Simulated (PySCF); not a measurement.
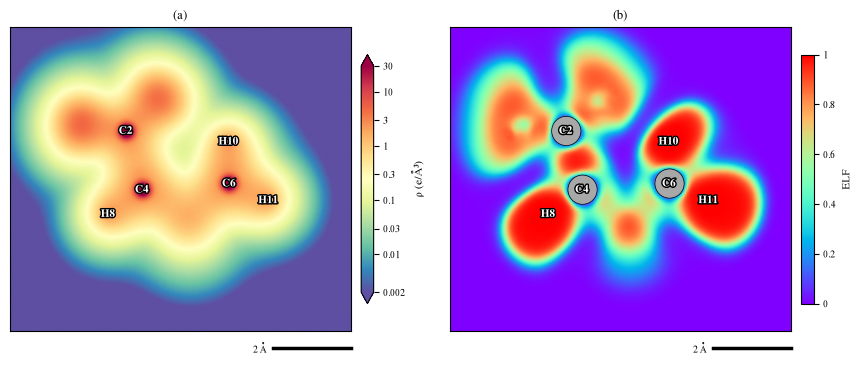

Figure 1: C5H5O2 (charge −1). (a) electron density; (b) electron localisation function on the plane of atoms C2, C4 and H8. Grey discs cover the atomic cores in the ELF map.

Geometry: GFN2-xTB.

Computed with B3LYP/def2-SVPD, SCF density, gas phase (PySCF 2.14.0).

```xyz
12

O     0.8479    0.4304   -2.0478
C     1.4142   -0.2083   -1.1509
O     2.5912   -0.5953   -1.0956
C     0.5764   -0.6249    0.1136
C    -0.9207   -0.5966    0.2415
C    -1.0994    0.8781    0.0535
C    -0.1017    0.3515    1.0355
H     1.0703   -1.4577    0.6236
H    -1.6294   -1.3539    0.5224
H    -0.7369    1.3176   -0.8651
H    -2.0067    1.3317    0.4521
H    -0.0041    0.5267    2.0913
```

What do the fields say about this system?

Atoms in the plane: C and H. C–H (1.09 Å): ρ is about 1.9 e/Å³ halfway; the ELF climbs to about 1 towards the hydrogen, as it does in any bond to H (an ordinary covalent bond to hydrogen). C–C (1.57 Å): the density is about 1.6 e/Å³ at the midpoint; the ELF peaks at about 0.95 between the atoms; a covalent bond. The ELF also peaks beside O3 and O1, away from the bonds: lone-pair regions.

The TDDFT B3LYP/def2-SVPD run behind this (12 atoms in its input) took 34 s of wall time on one thread of AMD EPYC 7R43, with a peak memory of 0.74 GiB. The host was shared with other jobs.
